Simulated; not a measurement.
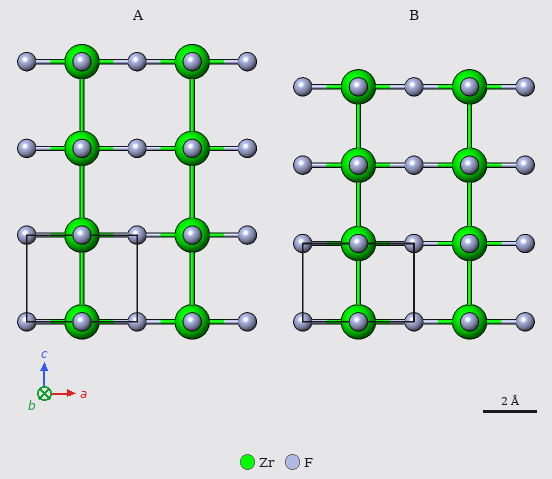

Two geometries of a crystal of ZrF2 (a generated structure, set up in P4/mmm) (coarse preliminary run), drawn at one scale. One is the start of a relaxation, the other its converged end. A ball-and-stick model of the cell of the calculation, repeated 2 × 1 × 3 with one cell outlined, seen along the b axis.

Level of theory: DFT PBE, scalar-relativistic, plane waves, PAW. Set-up: plane-wave cutoff 420 eV; k-point mesh 4 × 4 × 6; occupations gaussian; smearing width 0.1 eV; no spin polarisation; cell and atoms relaxed; force threshold 0.04 eV/Å; at most 70 steps.

Which of the two is the end point?

Structure B is the relaxed one. After 4 accepted moves (6 points after the start) the energy has fallen by 55.7 meV per atom. All forces vanish by symmetry, so only the cell relaxes. The pressure goes from −0.99 to −0.02 GPa. At 2 points the geometry stayed and the basis and grid were re-selected for the new cell (energy shift of 1.4 meV per atom at most each time). The atoms keep their places relative to the cell (all moves are under 0.005 Å). The volume changes by −8.2 %, with a = b 4.204 → 4.238 Å (+0.8 %), c 3.305 → 2.985 Å (−9.7 %). Near-neighbour distances that change, for instance: Zr–Zr 3.305 → 2.985 Å, F–Zr 2.102 → 2.119 Å. The space group stays P4/mmm (No. 123).

Limits of the set-up: the k-point mesh may be coarse for a cell with partly filled bands.

Cost: the PBE cell relaxation behind this (3 atoms in its input) needed 9.3 s on one thread of AMD EPYC 7R43 (Zen 3), with a peak memory of 0.36 GiB. Command: `dft run input.yaml --threads 1 --pin off --max-ram 2048MiB --backend cpu --events-out ev --progress --plain --runs-dir out`. The host was shared, and the program was a development build.
